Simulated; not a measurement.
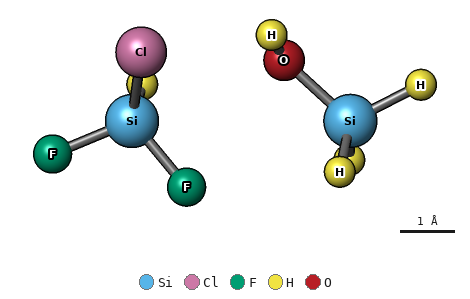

Fig. 1: The input geometry (ball-and-stick view, seen at a tilt). Bond lengths as drawn: Cl–Si 2.11 Å, F–Si 1.61 Å, H–O 0.97 Å, H–Si 1.47 to 1.50 Å and O–Si 1.68 Å.

## Geometry relaxation, with input and output: Si₂H₅ClOF₂

Si₂H₅ClOF₂, computed with RKS B3LYP-D4/def2-SVP.

It belongs to a series of runs on one base structure; here: end point A relaxed.

**Input file**
```yaml
crystal:
  periodic: [false, false, false]
  atoms:
    - { symbol: Si, position_ang: [-0.270125, 0.269871, -2.047105] }
    - { symbol: Cl, position_ang: [1.613892, 1.175734, -1.797298] }
    - { symbol: F, position_ang: [-0.843876, 0.80862, -3.45036] }
    - { symbol: F, position_ang: [-1.266215, 0.817825, -0.901029] }
    - { symbol: H, position_ang: [-0.206304, -1.194363, -2.073997] }
    - { symbol: H, position_ang: [1.574875, -0.155714, 0.472518] }
    - { symbol: O, position_ang: [0.802317, -0.712062, 0.650382] }
    - { symbol: Si, position_ang: [-0.136136, -0.323273, 1.990398] }
    - { symbol: H, position_ang: [-1.357634, -1.165867, 1.882776] }
    - { symbol: H, position_ang: [0.592871, -0.644848, 3.255737] }
    - { symbol: H, position_ang: [-0.503565, 1.123977, 2.017879] }
basis:
  gaussian: { orbitals: def2-SVP }
hamiltonian:
  xc: b3lyp
  dispersion: d4
relax:
  f_tol: 0.03
  max_steps: 50
```

Launched with:
```bash
dft run input.yaml --threads 4 --pin off --max-ram 5120MiB --backend cpu --events-out ev --progress --plain --runs-dir out
```

**Output**
```
The last accepted step is kept in [file] (removed where the run ends without a failure and the disk answers)
Engine: dft, aarch64-unknown-linux-gnu
Functional definition: B3LYP
  parameter a0 = 0.2
  parameter ax = 0.72
  parameter ac = 0.81
  exchange = (1 - a0 - ax)*slater_x + ax*b88_x + a0*exact_x
  correlation = (1 - ac)*vwn_rpa_c + ac*lyp_c
1209 factors; integrals over basis functions are off by at most 5.7e-4 eV
mean field evaluation 1: about -35825.7428 eV, gradient 6.3e1 eV
mean field evaluation 2: about -35813.2882 eV, gradient 1.1e2 eV
mean field evaluation 4: about -35832.1165 eV, gradient 4.6e0 eV
mean field evaluation 8: about -35832.1551 eV, gradient 3.8e-2 eV
mean field -35832.15507737 eV, -1316.8074111863 hartree, gradient 2.4e-5 eV, S^2 0.000000; 0 other end points of the search recorded, 0 dependent functions left out
the calculation of the forces begins
reference -35832.15536292 eV, -1316.8074216801 hartree; 38, 38 occupied and 83, 83 virtual orbitals, 1209 factors
relax step   1: F+E_penalty+E_count = -35832.58685294 eV  Δ(F+E_penalty+E_count) = +0.000e0 eV  max|allowed force component| = 7.069e-1 eV/Å  Δτ_max = 0.0000 Å  (24 SCF iters, accepted)
these checks for a lower state are left out or cut short: starts, cluster_reference, orbital_swaps, neighbouring_geometries, increment
1209 factors; integrals over basis functions are off by at most 5.6e-4 eV
mean field evaluation 16: about -35832.0730 eV, gradient 5.0e0 eV
mean field -35832.13637939 eV, -1316.8067240481 hartree, gradient 1.5e-5 eV, S^2 0.000000; 0 other end points of the search recorded, 0 dependent functions left out
the calculation of the forces begins
reference -35832.13665822 eV, -1316.8067342949 hartree; 38, 38 occupied and 83, 83 virtual orbitals, 1209 factors
relax step   2: F+E_penalty+E_count = -35832.59739331 eV  Δ(F+E_penalty+E_count) = -1.054e-2 eV  max|allowed force component| = 2.299e-1 eV/Å  Δτ_max = 0.1526 Å  (27 SCF iters, accepted)
these checks for a lower state are left out or cut short: starts, cluster_reference, orbital_swaps, neighbouring_geometries, increment
1209 factors; integrals over basis functions are off by at most 5.6e-4 eV
mean field -35832.17197966 eV, -1316.8080323341 hartree, gradient 4.1e-5 eV, S^2 0.000000; 0 other end points of the search recorded, 0 dependent functions left out
the calculation of the forces begins
reference -35832.17226125 eV, -1316.8080426824 hartree; 38, 38 occupied and 83, 83 virtual orbitals, 1209 factors
relax step   3: F+E_penalty+E_count = -35832.62206261 eV  Δ(F+E_penalty+E_count) = -2.467e-2 eV  max|allowed force component| = 1.428e-1 eV/Å  Δτ_max = 0.0972 Å  (23 SCF iters, accepted)
these checks for a lower state are left out or cut short: starts, cluster_reference, orbital_swaps, neighbouring_geometries, increment
1209 factors; integrals over basis functions are off by at most 5.3e-4 eV
mean field evaluation 32: about -35832.1370 eV, gradient 2.4e-4 eV
mean field -35832.13699030 eV, -1316.8067464988 hartree, gradient 8.7e-6 eV, S^2 0.000000; 0 other end points of the search recorded, 0 dependent functions left out
the calculation of the forces begins
reference -35832.13726888 eV, -1316.8067567365 hartree; 38, 38 occupied and 83, 83 virtual orbitals, 1209 factors
relax step   4: F+E_penalty+E_count = -35832.59241831 eV  Δ(F+E_penalty+E_count) = +2.964e-2 eV  max|allowed force component| = 1.300e0 eV/Å  Δτ_max = 0.0906 Å  (28 SCF iters, rejected (line search))
these checks for a lower state are left out or cut short: starts, cluster_reference, orbital_swaps, neighbouring_geometries, increment
1209 factors; integrals over basis functions are off by at most 5.6e-4 eV
mean field -35832.17832583 eV, -1316.8082655515 hartree, gradient 5.0e-5 eV, S^2 0.000000; 0 other end points of the search recorded, 0 dependent functions left out
the calculation of the forces begins
reference -35832.17860718 eV, -1316.8082758910 hartree; 38, 38 occupied and 83, 83 virtual orbitals, 1209 factors
relax step   5: F+E_penalty+E_count = -35832.62835454 eV  Δ(F+E_penalty+E_count) = -6.292e-3 eV  max|allowed force component| = 6.280e-2 eV/Å  Δτ_max = 0.0442 Å  (23 SCF iters, accepted)
these checks for a lower state are left out or cut short: starts, cluster_reference, orbital_swaps, neighbouring_geometries, increment
1209 factors; integrals over basis functions are off by at most 5.6e-4 eV
mean field -35832.18357458 eV, -1316.8084584395 hartree, gradient 7.0e-5 eV, S^2 0.000000; 0 other end points of the search recorded, 0 dependent functions left out
the calculation of the forces begins
reference -35832.18385524 eV, -1316.8084687534 hartree; 38, 38 occupied and 83, 83 virtual orbitals, 1209 factors
relax step   6: F+E_penalty+E_count = -35832.63443667 eV  Δ(F+E_penalty+E_count) = -6.082e-3 eV  max|allowed force component| = 4.385e-2 eV/Å  Δτ_max = 0.1000 Å  (25 SCF iters, accepted)
these checks for a lower state are left out or cut short: starts, cluster_reference, orbital_swaps, neighbouring_geometries, increment
1209 factors; integrals over basis functions are off by at most 5.6e-4 eV
mean field -35832.18356209 eV, -1316.8084579805 hartree, gradient 4.7e-5 eV, S^2 0.000000; 0 other end points of the search recorded, 0 dependent functions left out
the calculation of the forces begins
reference -35832.18384249 eV, -1316.8084682850 hartree; 38, 38 occupied and 83, 83 virtual orbitals, 1209 factors
relax step   7: F+E_penalty+E_count = -35832.63553422 eV  Δ(F+E_penalty+E_count) = -1.098e-3 eV  max|allowed force component| = 2.072e-1 eV/Å  Δτ_max = 0.1041 Å  (24 SCF iters, accepted)
these checks for a lower state are left out or cut short: starts, cluster_reference, orbital_swaps, neighbouring_geometries, increment
1209 factors; integrals over basis functions are off by at most 5.6e-4 eV
mean field -35832.18499096 eV, -1316.8085104904 hartree, gradient 4.5e-5 eV, S^2 0.000000; 0 other end points of the search recorded, 0 dependent functions left out
the calculation of the forces begins
reference -35832.18527124 eV, -1316.8085207904 hartree; 38, 38 occupied and 83, 83 virtual orbitals, 1209 factors
relax step   8: F+E_penalty+E_count = -35832.63681932 eV  Δ(F+E_penalty+E_count) = -1.285e-3 eV  max|allowed force component| = 3.787e-2 eV/Å  Δτ_max = 0.0116 Å  (24 SCF iters, accepted)
these checks for a lower state are left out or cut short: starts, cluster_reference, orbital_swaps, neighbouring_geometries, increment
1209 factors; integrals over basis functions are off by at most 5.6e-4 eV
mean field -35832.18439668 eV, -1316.8084886510 hartree, gradient 4.4e-5 eV, S^2 0.000000; 0 other end points of the search recorded, 0 dependent functions left out
the calculation of the forces begins
reference -35832.18467657 eV, -1316.8084989367 hartree; 38, 38 occupied and 83, 83 virtual orbitals, 1209 factors
relax step   9: F+E_penalty+E_count = -35832.63707486 eV  Δ(F+E_penalty+E_count) = -2.555e-4 eV  max|allowed force component| = 3.099e-2 eV/Å  Δτ_max = 0.0141 Å  (25 SCF iters, accepted)
these checks for a lower state are left out or cut short: starts, cluster_reference, orbital_swaps, neighbouring_geometries, increment
1209 factors; integrals over basis functions are off by at most 5.5e-4 eV
mean field evaluation 64: about -35832.1850 eV, gradient 4.3e-5 eV
mean field -35832.18501770 eV, -1316.8085114733 hartree, gradient 4.3e-5 eV, S^2 0.000000; 0 other end points of the search recorded, 0 dependent functions left out
the calculation of the forces begins
reference -35832.18529776 eV, -1316.8085217652 hartree; 38, 38 occupied and 83, 83 virtual orbitals, 1209 factors
relax step  10: F+E_penalty+E_count = -35832.63717856 eV  Δ(F+E_penalty+E_count) = -1.037e-4 eV  max|allowed force component| = 1.152e-2 eV/Å  Δτ_max = 0.0159 Å  (24 SCF iters, accepted)
```

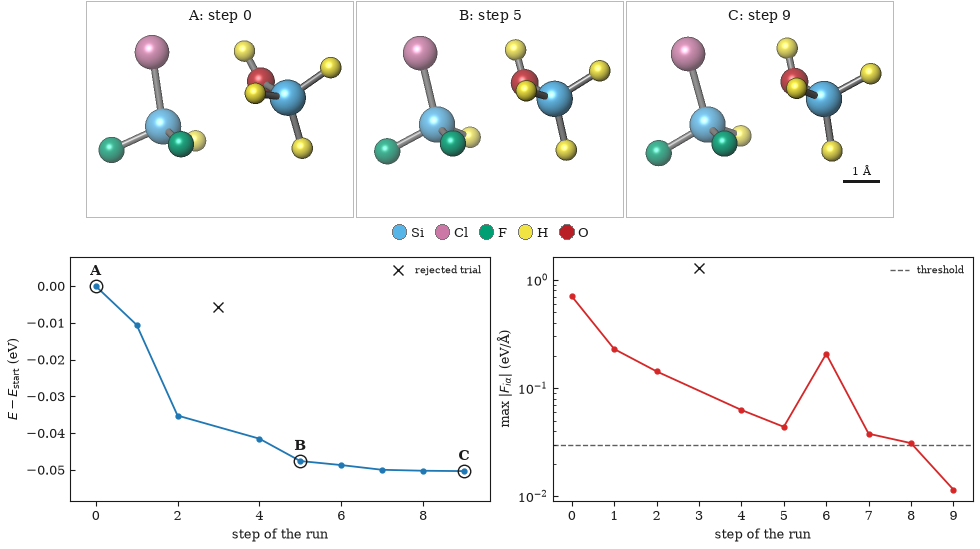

Fig. 2: Frames of the relaxation (ball-and-stick view, seen at a tilt) above the curves, on which the letters mark them (the first geometry is step 0 here and step 1 in the log).

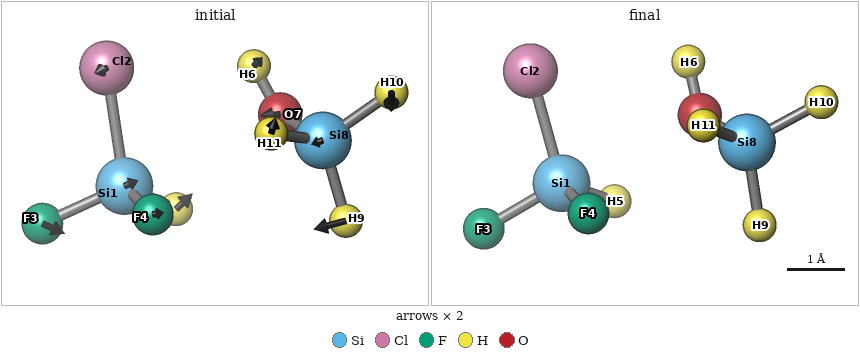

Fig. 3: Before (left) and after (right) the relaxation, at one scale (ball-and-stick view, seen at a tilt). The black arrows give the displacements, magnified 2 times. Over 9 geometry steps the energy falls by 0.050 eV. The largest force component goes from 0.71 to 0.012 eV/Å. The line search rejected the trial step at point 3 (counted from 0) and went back. H9 moves most after the best rigid fit: 0.30 Å. By element the largest moves are H 0.30 Å, F 0.22 Å, O 0.18 Å, Cl 0.15 Å, Si 0.14 Å. Distances before and after: Si1–Cl2 2.105 → 2.058 Å, Si8–H9 1.488 → 1.482 Å, Si1–F3 1.609 → 1.614 Å, O7–Si8 1.682 → 1.686 Å. Among the angles that change: F3–Si1–F4 106.6° → 104.3°, Cl2–Si1–H5 113.1° → 115.2°, F3–Si1–H5 109.5° → 107.5°. (Atoms are counted from 1 in the order of the input.)

```
1209 factors; integrals over basis functions are off by at most 5.5e-4 eV
mean field -35832.18501770 eV, -1316.8085114733 hartree, gradient 4.3e-5 eV, S^2 0.000000; 1 other end points of the search recorded, 0 dependent functions left out
the calculation of the forces begins
reference -35832.18529776 eV, -1316.8085217652 hartree; 38, 38 occupied and 83, 83 virtual orbitals, 1209 factors
Total energy: -35832.63745862 eV, -1316.8251383703 hartree
Atom 0 at    -0.230252     0.228509    -1.922320 Å, force    -0.009673     0.004319     0.007008 eV/Å
Atom 1 at     1.530018     1.292233    -1.842731 Å, force     0.004203    -0.004785     0.004657 eV/Å
Atom 2 at    -0.912076     0.637224    -3.327180 Å, force    -0.001606    -0.002376    -0.003808 eV/Å
Atom 3 at    -1.257232     0.779327    -0.803782 Å, force    -0.002956     0.001918    -0.003112 eV/Å
Atom 4 at    -0.078448    -1.226040    -1.913682 Å, force     0.005870    -0.000302    -0.001269 eV/Å
Atom 5 at     1.668246    -0.206075     0.523803 Å, force     0.002719     0.000091    -0.005685 eV/Å
Atom 6 at     0.776257    -0.577146     0.525742 Å, force     0.011521    -0.001374    -0.008269 eV/Å
Atom 7 at    -0.167151    -0.280540     1.891486 Å, force    -0.007899     0.002519     0.007461 eV/Å
Atom 8 at    -1.449179    -0.988538     1.661936 Å, force    -0.002952    -0.003251    -0.000725 eV/Å
Atom 9 at     0.510232    -0.835604     3.101024 Å, force     0.000028    -0.002332     0.001315 eV/Å
Atom 10 at    -0.390315     1.176550     2.105606 Å, force     0.000744     0.005574     0.002428 eV/Å
Dipole moment:     0.304603    -0.182208     0.323277 e Å
```

**Trajectory as extended XYZ (Å, eV, eV/Å), 10 frames, from step=1 to step=10**
```
11
Properties=species:S:1:pos:R:3:forces:R:3 step=1 energy=-35832.58685
Si   -0.2701    0.2699   -2.0471    0.6505   0.2726   0.3235
Cl    1.6139    1.1757   -1.7973   -0.7069  -0.3124  -0.1035
F    -0.8439    0.8086   -3.4504   -0.0079   0.0000   0.0289
F    -1.2662    0.8178   -0.9010    0.1061  -0.0449  -0.1390
H    -0.2063   -1.1944   -2.0740    0.0029   0.0505  -0.0040
H     1.5749   -0.1557    0.4725   -0.0732  -0.0718   0.0423
O     0.8023   -0.7121    0.6504   -0.0098   0.1210  -0.0951
Si   -0.1361   -0.3233    1.9904   -0.0075  -0.0050  -0.0521
H    -1.3576   -1.1659    1.8828    0.0492   0.0258   0.0192
H     0.5929   -0.6448    3.2557   -0.0292  -0.0032  -0.0188
H    -0.5036    1.1240    2.0179    0.0260  -0.0327  -0.0014
11
Properties=species:S:1:pos:R:3:forces:R:3 step=2 energy=-35832.59739
Si   -0.2389    0.2452   -1.9063    0.1922  -0.2233   0.2299
Cl    1.6024    1.1552   -1.6803    0.0151   0.1594  -0.2046
F    -0.8200    0.7700   -3.3118   -0.0561   0.0445  -0.0221
F    -1.2381    0.7960   -0.7673   -0.1304   0.0980  -0.1328
H    -0.1705   -1.2169   -1.9294   -0.0430   0.0376  -0.1120
H     1.5523   -0.1426    0.3558    0.0054  -0.0822   0.0881
O     0.7556   -0.6697    0.5114    0.0772  -0.0483   0.0765
Si   -0.1508   -0.3011    1.8789   -0.1502   0.0563   0.1131
H    -1.3721   -1.1418    1.7871    0.0175   0.0128  -0.0025
H     0.5892   -0.6406    3.1325    0.0373  -0.0214  -0.0595
H    -0.5088    1.1462    1.9293    0.0349  -0.0334   0.0257
11
Properties=species:S:1:pos:R:3:forces:R:3 step=3 energy=-35832.62206
Si   -0.2347    0.2519   -1.9459    0.1428  -0.0235   0.1046
Cl    1.5879    1.2083   -1.7604   -0.0491  -0.0372   0.0033
F    -0.8171    0.7577   -3.3583   -0.1017   0.0143  -0.0588
F    -1.2483    0.8104   -0.8231   -0.0368   0.0286  -0.0543
H    -0.1673   -1.2095   -1.9688    0.0205   0.0146  -0.0213
H     1.5635   -0.1754    0.4105   -0.0273  -0.0620   0.0653
O     0.7481   -0.6779    0.5508    0.0985   0.0465  -0.0796
Si   -0.1539   -0.3071    1.9208   -0.0746   0.0292   0.0629
H    -1.3804   -1.1388    1.8271    0.0038   0.0227  -0.0027
H     0.5955   -0.6632    3.1634    0.0169  -0.0152  -0.0291
H    -0.4931    1.1435    1.9837    0.0071  -0.0181   0.0099
11
Properties=species:S:1:pos:R:3:forces:R:3 step=4 energy=-35832.59242 accepted=F
Si   -0.2214    0.2364   -1.8797   -0.1480   0.6036  -0.5166
Cl    1.5759    1.2420   -1.7761    0.0185  -0.0056   0.0514
F    -0.8440    0.6838   -3.3132    0.0940  -0.0911   0.2701
F    -1.2648    0.8619   -0.8140    0.0968  -0.1883   0.0597
H    -0.1161   -1.2036   -1.9293   -0.0245  -0.3688   0.1297
H     1.5930   -0.2272    0.4577    1.1499   0.5184  -0.0482
O     0.7403   -0.6289    0.5082   -1.3004  -0.4963   0.0670
Si   -0.1797   -0.2930    1.8891    0.4187  -0.2414  -0.1462
H    -1.4018   -1.1039    1.7898   -0.2091  -0.1182  -0.0733
H     0.6011   -0.7059    3.0846    0.0244  -0.0188   0.1309
H    -0.4823    1.1382    1.9828   -0.1204   0.4066   0.0754
11
Properties=species:S:1:pos:R:3:forces:R:3 step=5 energy=-35832.62836
Si   -0.2331    0.2505   -1.9429    0.0628   0.0325   0.0032
Cl    1.5824    1.2158   -1.7691   -0.0250  -0.0046  -0.0103
F    -0.8338    0.7400   -3.3573   -0.0339  -0.0001   0.0121
F    -1.2548    0.8146   -0.8295   -0.0178   0.0010  -0.0222
H    -0.1514   -1.2080   -1.9698    0.0084  -0.0306   0.0078
H     1.5869   -0.1956    0.4421    0.0300  -0.0092   0.0304
O     0.7436   -0.6565    0.5423   -0.0097  -0.0112  -0.0313
Si   -0.1597   -0.3020    1.9188    0.0061   0.0013   0.0049
H    -1.3897   -1.1239    1.8163   -0.0179   0.0035  -0.0103
H     0.5983   -0.6818    3.1481    0.0075  -0.0135  -0.0058
H    -0.4886    1.1468    2.0010   -0.0105   0.0309   0.0214
11
Properties=species:S:1:pos:R:3:forces:R:3 step=6 energy=-35832.63444
Si   -0.2281    0.2382   -1.9340    0.0080   0.0082   0.0013
Cl    1.5657    1.2452   -1.8063   -0.0047   0.0042  -0.0244
F    -0.8637    0.6774   -3.3512    0.0040  -0.0002   0.0040
F    -1.2570    0.8168   -0.8331   -0.0118  -0.0114   0.0100
H    -0.1201   -1.2204   -1.9333    0.0031   0.0031   0.0060
H     1.6217   -0.1948    0.4784    0.0254   0.0027   0.0019
O     0.7443   -0.5968    0.5210   -0.0258   0.0082   0.0405
Si   -0.1638   -0.2890    1.9091   -0.0233  -0.0439  -0.0105
H    -1.4176   -1.0659    1.7518   -0.0080   0.0161  -0.0199
H     0.5721   -0.7724    3.1148    0.0178   0.0072  -0.0010
H    -0.4534    1.1617    2.0826    0.0153   0.0056  -0.0079
11
Properties=species:S:1:pos:R:3:forces:R:3 step=7 energy=-35832.63553
Si   -0.2291    0.2299   -1.9204    0.0192   0.0020  -0.0407
Cl    1.5450    1.2762   -1.8415   -0.0383  -0.0125  -0.0074
F    -0.9004    0.6356   -3.3328    0.0237  -0.0085   0.0280
F    -1.2606    0.8003   -0.8162    0.0071  -0.0077   0.0167
H    -0.0888   -1.2272   -1.9067   -0.0072   0.0274   0.0042
H     1.6631   -0.2024    0.5212   -0.2072  -0.0801  -0.0163
O     0.7622   -0.5637    0.5154    0.1835   0.0848   0.0549
Si   -0.1705   -0.2840    1.8953   -0.0071   0.0244  -0.0157
H    -1.4498   -1.0078    1.6716    0.0699   0.0307   0.0283
H     0.5395   -0.8295    3.0939   -0.0482  -0.0023  -0.0381
H    -0.4106    1.1725    2.1201    0.0046  -0.0582  -0.0140
11
Properties=species:S:1:pos:R:3:forces:R:3 step=8 energy=-35832.63682
Si   -0.2288    0.2304   -1.9231    0.0067   0.0005  -0.0224
Cl    1.5440    1.2762   -1.8409   -0.0182  -0.0052  -0.0001
F    -0.9013    0.6439   -3.3320    0.0100  -0.0052   0.0160
F    -1.2568    0.7925   -0.8115   -0.0008   0.0011   0.0055
H    -0.0885   -1.2259   -1.9156   -0.0011   0.0106   0.0044
H     1.6582   -0.2027    0.5174   -0.0008  -0.0025  -0.0126
O     0.7650   -0.5715    0.5201    0.0010   0.0114   0.0379
Si   -0.1681   -0.2814    1.8964   -0.0193  -0.0153  -0.0169
H    -1.4434   -1.0097    1.6809    0.0225   0.0195   0.0050
H     0.5314   -0.8264    3.0995   -0.0120   0.0132  -0.0152
H    -0.4116    1.1744    2.1088    0.0120  -0.0280  -0.0017
11
Properties=species:S:1:pos:R:3:forces:R:3 step=9 energy=-35832.63707
Si   -0.2310    0.2304   -1.9194    0.0044  -0.0087  -0.0117
Cl    1.5360    1.2834   -1.8358    0.0013   0.0043  -0.0017
F    -0.9047    0.6407   -3.3280    0.0002  -0.0021   0.0024
F    -1.2598    0.7886   -0.8066   -0.0017   0.0004   0.0082
H    -0.0859   -1.2250   -1.9087   -0.0011   0.0048  -0.0031
H     1.6648   -0.2057    0.5192    0.0229   0.0073  -0.0113
O     0.7736   -0.5776    0.5215   -0.0141  -0.0056   0.0015
Si   -0.1671   -0.2818    1.8892   -0.0162   0.0024   0.0310
H    -1.4446   -1.0019    1.6692    0.0030   0.0045  -0.0054
H     0.5196   -0.8257    3.0988   -0.0002  -0.0040  -0.0036
H    -0.4009    1.1745    2.1004    0.0014  -0.0030  -0.0065
11
Properties=species:S:1:pos:R:3:forces:R:3 step=10 energy=-35832.63718
Si   -0.2303    0.2285   -1.9223   -0.0097   0.0043   0.0070
Cl    1.5300    1.2922   -1.8427    0.0042  -0.0048   0.0047
F    -0.9121    0.6372   -3.3272   -0.0016  -0.0024  -0.0038
F    -1.2572    0.7793   -0.8038   -0.0030   0.0019  -0.0031
H    -0.0784   -1.2260   -1.9137    0.0059  -0.0003  -0.0013
H     1.6682   -0.2061    0.5238    0.0027   0.0001  -0.0057
O     0.7763   -0.5771    0.5257    0.0115  -0.0014  -0.0083
Si   -0.1672   -0.2805    1.8915   -0.0079   0.0025   0.0075
H    -1.4492   -0.9885    1.6619   -0.0030  -0.0033  -0.0007
H     0.5102   -0.8356    3.1010    0.0000  -0.0023   0.0013
H    -0.3903    1.1765    2.1056    0.0007   0.0056   0.0024
```

**Key numbers**

| quantity | value |
| --- | --- |
| outcome | converged |
| total energy | −35832.6375 eV |
| mean-field energy | −35832.1853 eV |
| largest force (length of the vector) at the end | 0.014 eV/Å |
| hardware | 4 threads of Arm Neoverse N1, 16 GiB of memory available, shared host |
| wall time | 35 s (CPU time 2.2 min) |
| peak memory | 0.33 GiB |
